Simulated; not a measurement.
# B on Pd(111): the work function

The potential energy of an electron, averaged over planes parallel to the surface, for a clean slab of Pd(111) and one with B on its upper face (PBEsol). Zero is each slab's Fermi level.

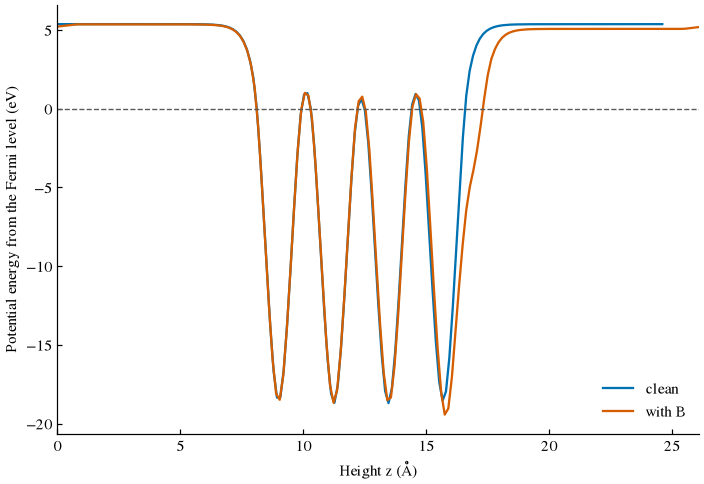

There is one B atom to 13.1 Å² of surface. B lowers the work function of the covered face from 5.37 to 5.07 eV; the bare lower face of the same slab stays at 5.36 eV. A drop means that the layer carries a dipole with its positive end outwards, of 0.02 e Å for each adsorbate. The slopes at the cell's edges are the counter-step of the dipole correction.

Values given without a source come from calculations.

Wall times of the underlying runs (PBEsol, cutoff 420 eV), all on 8 threads of Intel Xeon Platinum 8559C (Emerald Rapids), shared host:

| run | formula | atoms | k-mesh | wall time |
| --- | --- | --- | --- | --- |
| relaxation of atoms | Pd | 4 | 12×12×1 | 5.2 s |
| relaxation of atoms and DOS | BPd8 | 18 | 6×6×1 | 2.9 min |
